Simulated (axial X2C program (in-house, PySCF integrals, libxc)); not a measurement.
# A two-component session on GeCo: properties at the nuclei

Aim: properties at the nuclei of GeCo, with spin–orbit coupling in the Hamiltonian from the start.

Method: two-component X2C with atomic mean-field terms, Ge dyall-cv3z, Co dyall-cv3z; program: an in-house X2C program for linear molecules on PySCF integrals.

All values are calculated.

**1. Set-up**

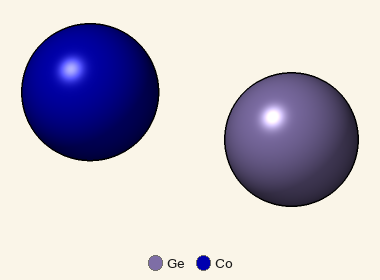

The two atoms at 2.320 Å (germanium purple, cobalt blue).

task.json reads:

```json
{"zs": [32, 27], "q": 0, "bas": ["dyall-cv3z", "dyall-cv3z"], "r0": 2.32, "levels": ["PBE0", "HF", "TPSSh", "PBE50", "B3LYP"], "nst": 3}
```

Keys: zs atomic numbers; q charge; bas basis sets; r0 starting distance in Å; levels methods (HF also brings MP2); nst determinants followed.

Started as:

```sh
> python soeom.py task.json out
```

Nuclei are Gaussian, cores are contracted, and the Gaunt term is on.

**2. Expectation values, lowest determinant**

R = 2.220 Å. State: Ω = 5/2 (excess of +ω over −ω: ω = 5/2).

Output of the PBE0 run:

```text
two-component X2C + atomic mean field  PBE0
basis functions 216  fitting functions 1213  grid points 5799
iter        total energy     max residual
   1      -3490.602393114     5.23e-05
   2      -3490.602393136     2.58e-05
   3      -3490.602393144     2.24e-05
   4      -3490.602393149     2.54e-05
   5      -3490.602393153     3.56e-06
converged
one-electron -5261.18696371  Coulomb 1705.41260565  exact exchange -34.23068465  xc functional -105.43038342  nuclear repulsion 205.95004966  atomic mean-field constant -1.11701668
```

The highest occupied spinor is 60% Ge p, 31% Co d, 9% Co p.

| level | Eeff magnitude (GV/cm) | Ws magnitude Ge (kHz) | A∥/gI Ge (MHz) | qzz Ge (a.u.) | A∥/gI Co (MHz) | qzz Co (a.u.) | μ (D) |
| --- | --- | --- | --- | --- | --- | --- | --- |
| PBE0 | 0.4 | 0.0303 | 92.1 | -1.90 | 628 | -0.37 | 1.55 |
| HF | 3.48 | 0.332 | 138 | -0.01 | 706 | -0.77 | 1.74 |
| TPSSh | 0.262 | 0.0163 | 85.8 | -2.41 | 588 | -0.52 | 1.36 |
| PBE50 | 1.26 | 0.108 | 122 | -0.71 | 693 | -0.21 | 2.19 |
| B3LYP | 0.0985 | 0.0106 | 63.3 | -2.25 | 569 | -0.40 | 1.13 |

Eeff is the effective electric field on the electron dipole moment in this Ω state and Ws the scalar–pseudoscalar constant (defined with the proton number Z and per Ω); A∥ is the parallel hyperfine constant, which follows by multiplying with the nuclear g factor gI = μI/(I μN); qzz is the electric field gradient, eQq0 = 234.96 MHz × Q/barn × qzz; μ is positive if Co is the positive end. The operators were transformed with the bare-nucleus X2C matrices.

**3. Expectation values, a higher determinant**

R = 2.220 Å. State: Ω = 3/2 (excess of +ω over −ω: ω = 3/2), 0.11 eV above the lowest in the PBE0 search for states (made at or near this distance, with looser thresholds).

Output of the PBE0 run:

```text
two-component X2C + atomic mean field  PBE0
basis functions 216  fitting functions 1213  grid points 5799
iter        total energy     max residual
   1      -3490.598303787     8.99e-05
   2      -3490.598303997     1.50e-04
   3      -3490.598304015     2.19e-04
   4      -3490.598304461     1.14e-04
   5      -3490.598304514     2.86e-05
   6      -3490.598304539     3.41e-05
   7      -3490.598304547     6.75e-06
converged
one-electron -5261.21836138  Coulomb 1705.44829402  exact exchange -34.23083869  xc functional -105.43043148  nuclear repulsion 205.95004966  atomic mean-field constant -1.11701668
```

The highest occupied spinor is 60% Ge p, 26% Co d, 9% Co p.

| level | Eeff magnitude (GV/cm) | Ws magnitude Ge (kHz) | A∥/gI Ge (MHz) | qzz Ge (a.u.) | A∥/gI Co (MHz) | qzz Co (a.u.) | μ (D) |
| --- | --- | --- | --- | --- | --- | --- | --- |
| PBE0 | 0.4 | 0.0551 | -234 | -1.93 | 400 | -0.41 | 1.54 |
| HF | 3.5 | 0.558 | -238 | -0.01 | 204 | -0.80 | 1.74 |
| TPSSh | 0.259 | 0.0279 | -159 | -2.42 | 398 | -0.56 | 1.35 |
| PBE50 | 1.26 | 0.184 | -243 | -0.72 | 265 | -0.25 | 2.18 |
| B3LYP | 0.107 | 0.0238 | -193 | -2.28 | 497 | -0.45 | 1.11 |

**4. Expectation values, a higher determinant**

R = 2.220 Å. State: Ω = 7/2 (excess of +ω over −ω: 2 × ω = 1/2, ω = 5/2), 0.36 eV above the lowest in the PBE0 search for states (made at or near this distance, with looser thresholds).

Output of the PBE0 run:

```text
two-component X2C + atomic mean field  PBE0
basis functions 216  fitting functions 1213  grid points 5799
iter        total energy     max residual
   1      -3490.589056892     4.56e-05
   2      -3490.589056954     6.23e-05
   3      -3490.589056990     4.36e-05
   4      -3490.589057007     1.98e-05
   5      -3490.589057014     1.45e-05
   6      -3490.589057016     5.66e-06
converged
one-electron -5262.18158748  Coulomb 1706.46405898  exact exchange -34.24444273  xc functional -105.46011877  nuclear repulsion 205.95004966  atomic mean-field constant -1.11701668
```

The highest occupied spinor is 72% Ge p, 15% Co d, 13% Co p.

| level | Eeff magnitude (GV/cm) | Ws magnitude Ge (kHz) | A∥/gI Ge (MHz) | qzz Ge (a.u.) | A∥/gI Co (MHz) | qzz Co (a.u.) | μ (D) |
| --- | --- | --- | --- | --- | --- | --- | --- |
| PBE0 | 0.366 | 0.015 | 169 | -2.40 | 563 | 0.34 | 1.98 |
| HF | 3.61 | 0.25 | 89.6 | -0.18 | 708 | 0.46 | 2.23 |
| TPSSh | 0.326 | 0.0122 | 165 | -2.39 | 567 | 0.22 | 1.98 |
| PBE50 | 1.28 | 0.0769 | 141 | -1.10 | 680 | 0.76 | 2.51 |
| B3LYP | 0.223 | 0.00932 | 160 | -2.49 | 521 | 0.33 | 1.61 |

**5. Results**

| quantity | value |
| --- | --- |
| lowest determinant | Ω = 5/2 (excess of +ω over −ω: ω = 5/2) |
| Eeff magnitude (GV/cm), PBE0 | 0.4 |
| Ws magnitude Ge (kHz), PBE0 | 0.0303 |
| A∥/gI Ge (MHz), PBE0 | 92.1 |
| qzz Ge (a.u.), PBE0 | -1.90 |
| higher determinant | Ω = 3/2 (excess of +ω over −ω: ω = 3/2) |
| Eeff magnitude (GV/cm), PBE0, higher determinant | 0.4 |
| Ws magnitude Ge (kHz), PBE0, higher determinant | 0.0551 |
| A∥/gI Ge (MHz), PBE0, higher determinant | -234 |
| qzz Ge (a.u.), PBE0, higher determinant | -1.93 |
| higher determinant | Ω = 7/2 (excess of +ω over −ω: 2 × ω = 1/2, ω = 5/2) |
| Eeff magnitude (GV/cm), PBE0, higher determinant | 0.366 |
| Ws magnitude Ge (kHz), PBE0, higher determinant | 0.015 |
| A∥/gI Ge (MHz), PBE0, higher determinant | 169 |
| qzz Ge (a.u.), PBE0, higher determinant | -2.40 |

**Reading.** In the first state, the effective field runs from 0.0985 to 3.48 GV/cm over the mean-field levels, so the levels don't agree on it. The expectation values come from single determinants, which for open shells can mix terms of unlike spin or miss the lowest Ω, so a determinant need not be a state. Eeff is the effective electric field on the electron dipole moment in this Ω state and Ws the scalar–pseudoscalar constant (defined with the proton number Z and per Ω); A∥ is the parallel hyperfine constant, which follows by multiplying with the nuclear g factor gI = μI/(I μN); qzz is the electric field gradient, eQq0 = 234.96 MHz × Q/barn × qzz; μ is positive if Co is the positive end. The operators were transformed with the bare-nucleus X2C matrices.

Timing: 3 timed runs behind this (inputs of 2 atoms) took 14 to 15 s of wall time each, on one thread of Arm Neoverse N1. The hosts were shared, so the times are rough.
